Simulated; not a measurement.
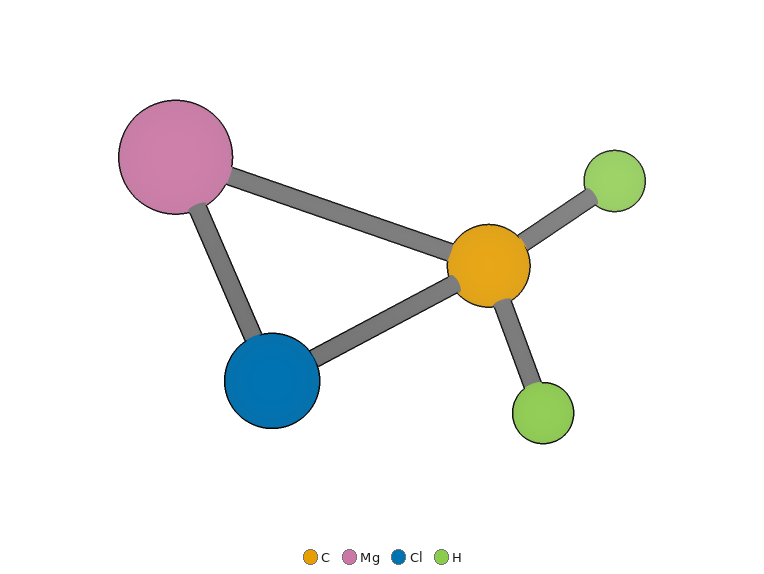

Starting geometry of the run.

Input:

```yaml
crystal:
  periodic: [false, false, false]
  atoms:
    - {symbol: C, position_ang: [-0.713156, 0.648207, -0.438751]}
    - {symbol: Mg, position_ang: [0.784549, -0.714423, 0.479082]}
    - {symbol: Cl, position_ang: [0.075341, -0.806296, -1.067713]}
    - {symbol: H, position_ang: [-1.155793, 0.534587, -1.437235]}
    - {symbol: H, position_ang: [-1.133269, 1.547077, 0.031675]}
basis:
  gaussian: {orbitals: def2-SVP}
total_charge: 1
hamiltonian: {xc: pbe, dispersion: d4}
relax: {f_tol: 0.03, max_steps: 250}
```

Command:

```sh
dft run in.yaml --threads 2 --pin off --events-out ev --progress --plain --max-ram 4352MiB
```

Output (its end):

```
mean field -19011.97684967 eV, -698.6772624447 hartree, gradient 8.7e-6 eV, S^2 0.000000; 1 other end points of the search recorded, 0 dependent functions left out
the calculation of the forces begins
reference -19011.97689664 eV, -698.6772641707 hartree; 18, 18 occupied and 42, 42 virtual orbitals, 648 factors
Total energy: -19012.04903309 eV, -698.6799151363 hartree
Atom 0 at    -0.713552     0.493636    -0.453336 Å, force    -0.021192     0.021172    -0.013198 eV/Å
Atom 1 at     0.186543    -0.807148     0.875658 Å, force    -0.007837    -0.000849     0.015369 eV/Å
Atom 2 at     0.590358    -0.326111    -1.556305 Å, force     0.015356    -0.004557    -0.025251 eV/Å
Atom 3 at    -1.709204     0.271304    -0.880689 Å, force     0.009884    -0.007953     0.014317 eV/Å
Atom 4 at    -0.496474     1.577472    -0.418269 Å, force     0.003789    -0.007812     0.008763 eV/Å
Dipole moment:     0.075609    -0.602910     1.517582 e Å
```

Cost: the run behind this (5 atoms in its input) took 10 s of wall time on 2 threads of Arm Neoverse V2. The host was shared with other jobs. The program was a development build.
